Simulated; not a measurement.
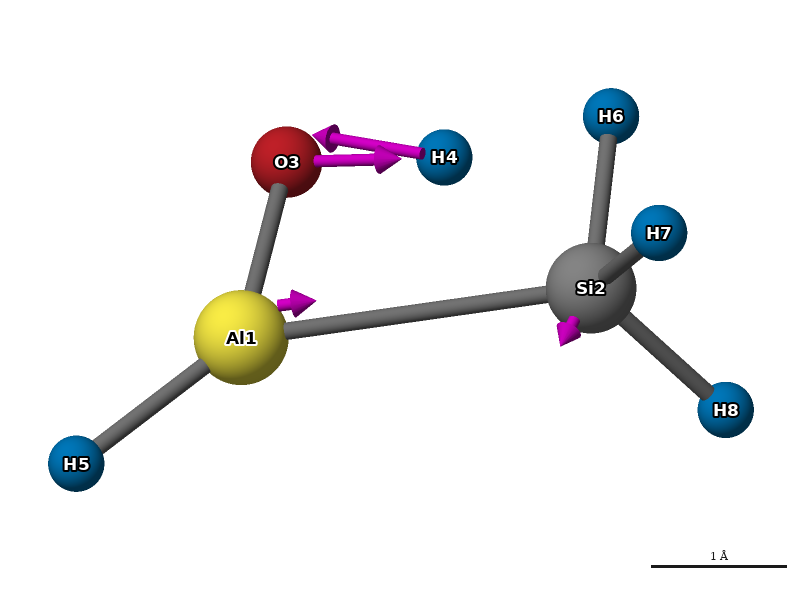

Arrows show the forces on the atoms, 0.2 Å of arrow for 1 eV/Å; forces under a tenth of the largest aren't drawn. Level of theory: PBE0-D4/def2-SVP.

> On which atom is the force largest, and how large is it?

On H4: 4.80 eV/Å.

List the force components in the frame of the picture (x right, y up, z towards the viewer), in eV/Å.

```tsv
atom	Fx	Fy	Fz
Al1	1.42	0.19	0.37
Si2	−0.53	−1.01	0.64
O3	3.21	0.09	1.38
H4	−4.13	0.70	−2.34
H5	0.05	0.04	−0.01
H6	0.01	0.02	−0.02
H7	−0.03	−0.02	−0.03
H8	0.01	−0.01	0.01
```

Time and hardware: the PBE0-D4/def2-SVP run behind this (8 atoms in its input) needed 42 s on 2 threads of Arm Neoverse V1. The host was shared, and the program was a development build.
